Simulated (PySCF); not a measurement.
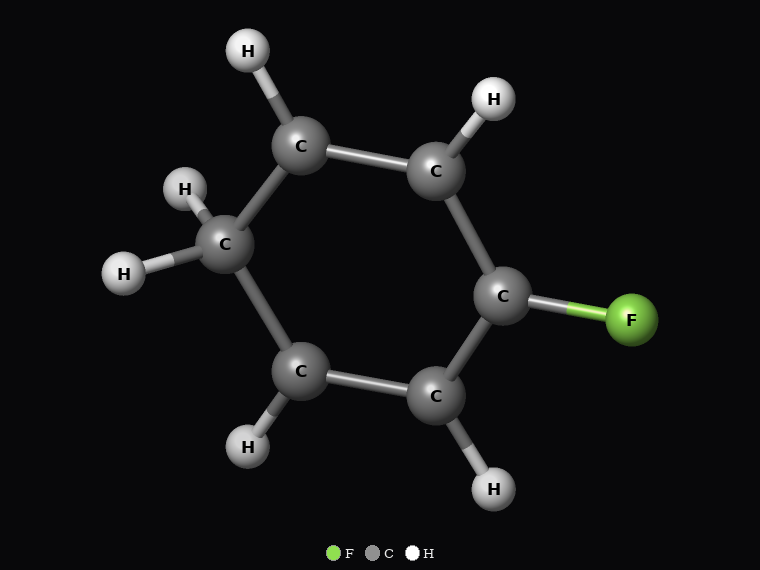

The species has charge +1 and is a spin singlet. The computed structure is the end point of a GFN2-xTB optimisation. No frequency run is at hand to confirm it as a minimum. Method: ωB97X-D/def2-SVPD, gas phase (PySCF 2.14.0). Excitations: vertical, linear response.

Predict the main results.

The species is C6H6F(+).
- HOMO energy (Kohn–Sham orbital): −15.43 eV
- LUMO energy (Kohn–Sham orbital): −6.76 eV
- HOMO–LUMO gap: 8.67 eV
- mean static polarisability: 63.2 bohr³
- lowest vertical singlet excitation: 4.47 eV
- its oscillator strength: 0.111
- brightest of the 8 lowest singlets: 7.51 eV
- its oscillator strength: 0.56

Timing: the TDDFT wB97X-D/def2-SVPD run behind this (13 atoms in its input) took 25 s (wall time) on one thread of Arm Neoverse V2, with a peak memory of 0.78 GiB. The host was shared with other jobs, which can slow a run.
